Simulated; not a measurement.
# Cu/BN/Ni, plane by plane

A film of BN between Cu and Ni, with empty space beyond the electrodes. The atoms were relaxed with PBE.

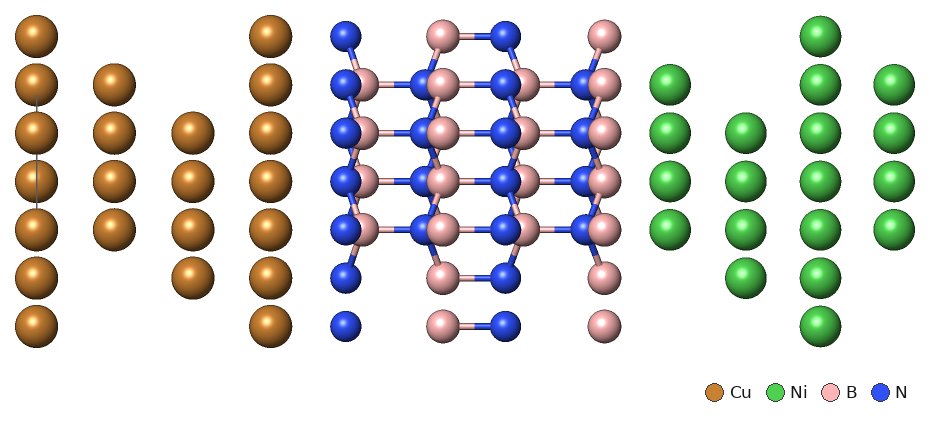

BN has the wurtzite structure here. Left to right the picture shows four planes of Cu, eight planes that each hold B or N, and four planes of Ni. From its first to its last plane the BN film measures 6.87 Å. Next to it the electrodes' nearest planes stand 2.00 Å away on the left and 1.74 Å on the right. To share one net in the plane, the materials are stretched (+) or compressed (−) along the interface: BN by +0.3 % and Ni by +3.1 %.

| plane | atoms | distance to the next (Å) |
| --- | --- | --- |
| 1 | 1 Cu | 2.07 |
| 2 | 1 Cu | 2.09 |
| 3 | 1 Cu | 2.06 |
| 4 | 1 Cu | 2.00 |
| 5 | 1 N | 0.44 |
| 6 | 1 B | 1.68 |
| 7 | 1 N | 0.47 |
| 8 | 1 B | 1.66 |
| 9 | 1 N | 0.47 |
| 10 | 1 B | 1.66 |
| 11 | 1 N | 0.49 |
| 12 | 1 B | 1.74 |
| 13 | 1 Ni | 2.01 |
| 14 | 1 Ni | 1.98 |
| 15 | 1 Ni | 1.96 |
| 16 | 1 Ni |  |

Run time: 2.2 min on 4 threads of Arm Neoverse V2, shared host (relaxation of atoms, PBE, spin-polarised, CuNiBN, 16 atoms, k-mesh 12×12×1, cutoff 420 eV).
